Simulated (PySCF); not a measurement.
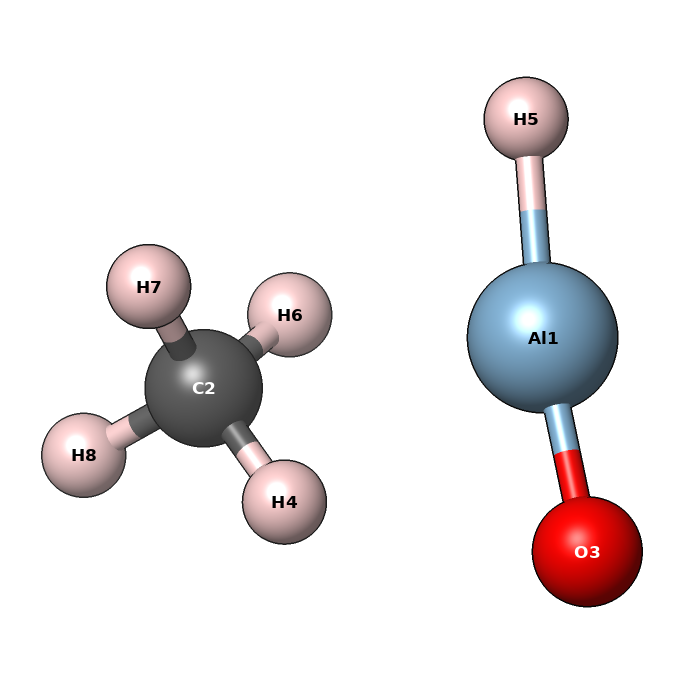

The computed structure is the end point of a PBE0-D4/def2-TZVP optimisation. No frequency run is at hand to confirm it as a minimum.

Give these bond angles: O3–Al1–H5, H4–C2–H6, H4–C2–H8, H6–C2–H7, H6–C2–H8.

| angle | degrees |
| --- | --- |
| O3–Al1–H5 | 171.4 |
| H4–C2–H6 | 111.3 |
| H4–C2–H8 | 107.0 |
| H6–C2–H7 | 110.0 |
| H6–C2–H8 | 108.6 |

Cost: the PBE0-D4/def2-TZVP run behind this (8 atoms in its input) took 83 s (wall time) on 4 threads of Arm Neoverse V2. The host was shared with other jobs.
